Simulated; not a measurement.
# Where Rb sits on Ag(111)

Rb atoms on one face of an Ag(111) slab of four planes, one for every nine atoms of the outermost plane. The atoms were relaxed with PBE. Deeper planes are drawn paler.

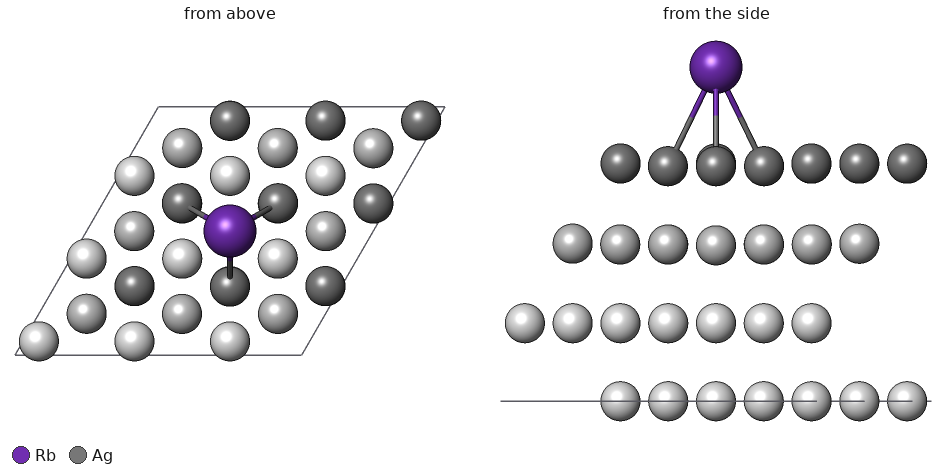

Each Rb sits in a hollow between three atoms, 2.94 Å above the outermost plane of Ag, with Rb–Ag distances of 3.44 Å. An atom of the second plane lies straight below, which makes it the hcp hollow. Whether another site would be lower in energy isn't told by this run.

Run time: 20 min on 4 threads of Arm Neoverse N1, shared host (relaxation of atoms, PBE, RbAg36, 37 atoms, k-mesh 4×4×1, cutoff 420 eV).
